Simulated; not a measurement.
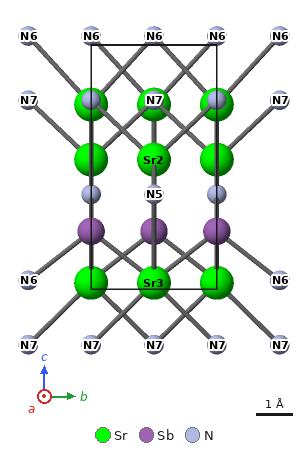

Starting structure of a crystal of Sr₃SbN₃ (built on the In3AsSe3-8 type type). A ball-and-stick model of the conventional cell (2 times the calculation's cell), seen along the a axis. Lengths and directions refer to the drawn axes.

Method: DFT, r2SCAN+rVV10, plane waves, PAW.

Input
```yaml
crystal:
  lattice:
    - [5.9237559693, -1.75241145, 0.8755136266]
    - [5.9237559693, 1.75241145, 0.8755136266]
    - [-0.0411543308, 0.0, 6.8821452241]
  atoms:
    - { symbol: Sr, position: [0.3356718045, 0.3356718045, 0.7559022461] }
    - { symbol: Sr, position: [0.6093566239, 0.6093566239, 0.5306872661] }
    - { symbol: Sr, position: [0.5898024556, 0.5898024556, 0.0267865025] }
    - { symbol: Sb, position: [0.3117502964, 0.3117502964, 0.237527329] }
    - { symbol: "N", position: [0.4377668965, 0.4377668965, 0.3885508337] }
    - { symbol: "N", position: [0.832226874, 0.832226874, 1.0367043608] }
    - { symbol: "N", position: [0.1334210491, 0.1334210491, 0.7738414617] }
kpoints:
  mp_grid: { grid: [8, 8, 4] }
hamiltonian:
  xc: r2scan
  dispersion: rvv10
scf:
  occupations: { method: fermi_dirac, width: 0.03 }
relax:
  f_tol: 0.01
  cell: {}
  max_steps: 120
```

Launched with:
```bash
dft run input.yaml --threads 4 --pin off --max-ram 4608MiB --backend cpu --events-out ev --progress --plain --runs-dir out
```

### Where does the relaxation end?

N6 moves most relative to the cell: 0.065 Å along [−2 0 1]. By element the largest moves are N 0.065 Å, Sr 0.029 Å, Sb 0.021 Å. The volume changes by +0.4 %, with a 11.976 → 11.877 Å (−0.8 %), b 3.505 → 3.502 Å (−0.1 %), c 6.882 → 6.965 Å (+1.2 %), β 98.1° → 97.6°. Some distances before and after: Sr3–N6 2.914 → 2.980 Å, Sr3–N5 2.871 → 2.934 Å, Sr2–Sr3 3.509 → 3.555 Å, Sr2–Sr3 (another image) 3.389 → 3.430 Å. Among the angles between lasting bonds that change: Sr1–N5–Sb4 102.7° → 106.1°, Sr2–N5–Sb4 172.0° → 169.1°, Sr3–N5–Sb4 89.0° → 86.3°. The space group stays Cm (No. 8). After 5 accepted moves (8 points after the start) the energy has fallen by 10.9 meV per cell of the calculation. The largest force component goes from 0.19 to 0.0063 eV/Å. The pressure goes from 0.65 to −0.01 GPa. The line search rejected the trial steps at points 1, 3 of the run. At 1 point the geometry stayed and the basis and grid were re-selected for the new cell (energy shift of 0.1 meV per cell of the calculation at most each time).

Step by step:

| step | E − E(0), meV/atom | largest force component, eV/Å | pressure, GPa | volume, Å³/atom | note |
| --- | --- | --- | --- | --- | --- |
| 0 | 0.00 | 0.1913 | 0.65 | 20.430 |  |
| 1 | 2.95 | 0.3969 | -1.20 | 20.903 | rejected |
| 2 | -1.16 | 0.0906 | -0.11 | 20.597 |  |
| 3 | -0.88 | 0.2301 | 0.10 | 20.579 | rejected |
| 4 | -1.42 | 0.0388 | 0.02 | 20.554 |  |
| 5 | -1.51 | 0.0190 | -0.03 | 20.531 |  |
| 6 | -1.53 | 0.0050 | -0.03 | 20.520 |  |
| 7 | -1.54 | 0.0063 | -0.01 | 20.511 |  |
| 8 | -1.55 | 0.0063 | -0.01 | 20.511 | same geometry, new basis |

Final geometry:

```xyz
7
Lattice="5.8771 -1.7510 0.8517 5.8771 1.7510 0.8517 -0.0806 0.0000 6.9641" Properties=species:S:1:pos:R:3 pbc="T T T"
Sr    3.9061    0.0000    5.8393
Sr    7.1261    0.0000    4.7268
Sr    6.9042    0.0000    1.1789
Sb    3.6382    0.0000    2.1650
N     5.0724    0.0000    3.4714
N     9.8396    0.0000    1.6959
N     1.4925    0.0000    5.6100
```

After the run, drawn alike:

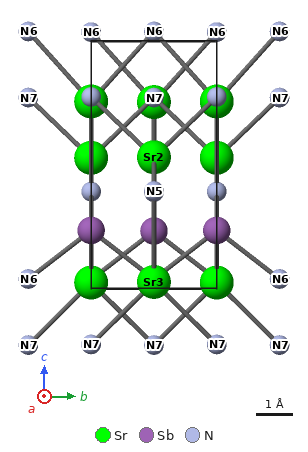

Cost: the r2SCAN+rVV10 relaxation behind this (7 atoms in its input) took 3.5 min of wall time on 4 threads of Intel Xeon Platinum 8559C (Emerald Rapids), with a peak memory of 1.4 GiB. The host was shared, so the time is rough. The program was a development build.
